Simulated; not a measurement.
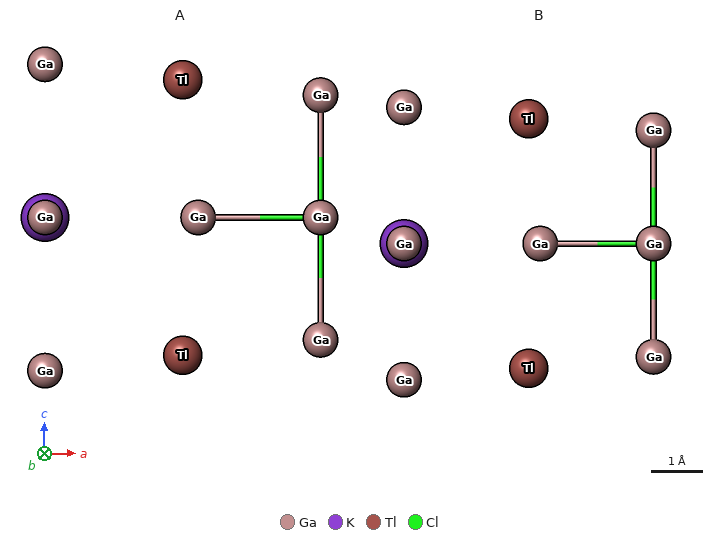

Two geometries of solid KTl2Ga6Cl (a generated structure, set up in Fm-3m), drawn at one scale. One is the start of a relaxation, the other its converged end. The picture is a ball-and-stick view of the atoms within 4.2 Å of the atom that moves most (axes of the conventional cell (4 times the calculation's cell)), seen along the b axis. Lengths and directions refer to the drawn axes.

All numbers below come from DFT, PAW plane waves, r2SCAN. Set-up: plane-wave cutoff 500 eV; k-point mesh 6 × 6 × 6; occupations fermi dirac; smearing width 0.1 eV; no spin polarisation; cell and atoms relaxed; force threshold 0.03 eV/Å; at most 40 steps.

### Which one is relaxed?

Structure A is the relaxed one. The start is a swapped structure. Over 4 accepted moves (5 points after the start) the energy falls by 1.879 eV per cell of the calculation. The largest force component goes from 0.74 to 0.00037 eV/Å. Pressure: 9.83 GPa at the start and 0.03 GPa at the end. At 1 point the geometry stayed and the basis and grid were re-selected for the new cell (energy shift of 24.1 meV per cell of the calculation at most each time). The largest moves relative to the cell, 0.054 Å, are those of Ga atoms. Tl and Cl and K stay in place. Cell: a = b = c 9.870 → 10.900 Å (+10.4 %). Volume +34.7 %. Near-neighbour distances that change, for instance: Ga–K 2.694 → 3.030 Å, Cl–Ga 2.240 → 2.420 Å. The space group stays Fm-3m (No. 225). The run took 4.1 min on 2 threads of Arm Neoverse V1, with other jobs on the host, peak memory 1.7 GiB.
